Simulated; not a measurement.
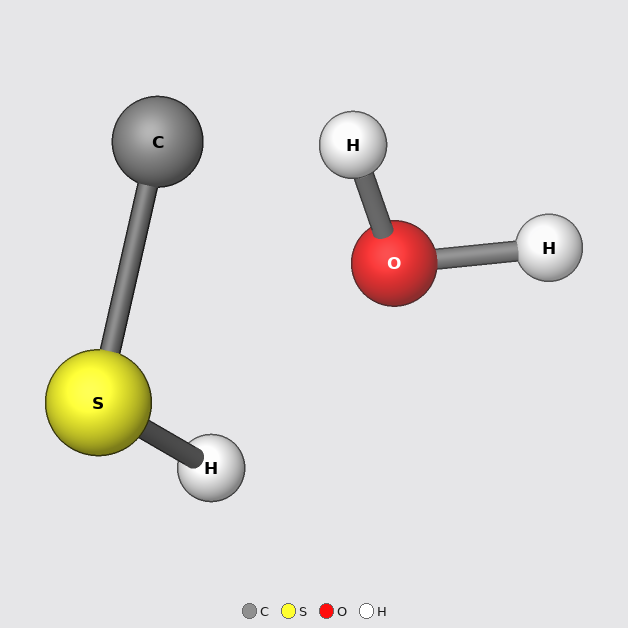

State: neutral, doublet. The computed structure is the end point of a PBE0-D4/def2-TZVP optimisation. No frequency run is at hand to confirm it as a minimum. Level of theory: UKS PBE0-D4/def2-TZVPP.

Computed properties:

The species is CH₃OS.
- HOMO energy (Kohn–Sham orbital): −6.80 eV
- ⟨S²⟩ of the determinant: 0.759

Time and hardware: the PBE0-D4/def2-TZVPP run behind this (6 atoms in its input) took 1.6 s on 2 threads of Intel Xeon 6975P-C. The host was shared with other jobs. The program was a development build.
